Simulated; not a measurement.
# Pt/LiF/Al, plane by plane

A film of LiF between Pt and Al, with empty space beyond the electrodes. The atoms were relaxed with PBE.

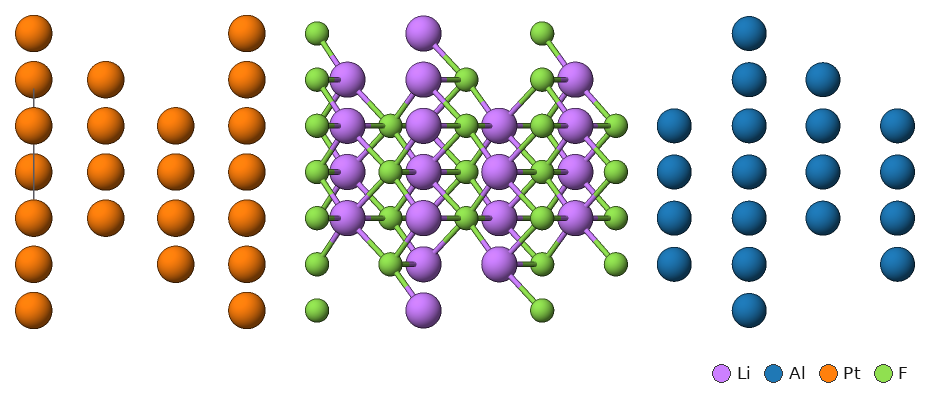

LiF has the rock-salt structure here. Left to right the picture shows four planes of Pt, nine planes that each hold Li or F, and four planes of Al. From its first to its last plane the LiF film measures 9.31 Å. Next to it the electrodes' nearest planes stand 2.19 Å away on the left and 1.82 Å on the right. To share one net in the plane, the materials are stretched (+) or compressed (−) along the interface: Pt by +2.5 % and Al by +0.8 %.

| plane | atoms | distance to the next (Å) |
| --- | --- | --- |
| 1 | 1 Pt | 2.25 |
| 2 | 1 Pt | 2.18 |
| 3 | 1 Pt | 2.22 |
| 4 | 1 Pt | 2.19 |
| 5 | 1 F | 0.95 |
| 6 | 1 Li | 1.34 |
| 7 | 1 F | 1.03 |
| 8 | 1 Li | 1.34 |
| 9 | 1 F | 1.03 |
| 10 | 1 Li | 1.34 |
| 11 | 1 F | 1.03 |
| 12 | 1 Li | 1.26 |
| 13 | 1 F | 1.82 |
| 14 | 1 Al | 2.34 |
| 15 | 1 Al | 2.30 |
| 16 | 1 Al | 2.32 |
| 17 | 1 Al |  |

Run time: 32 s on 4 threads of Intel Xeon Platinum 8559C (Emerald Rapids), shared host (relaxation of atoms, PBE, Li4Al4Pt4F5, 17 atoms, k-mesh 12×12×1, cutoff 420 eV).
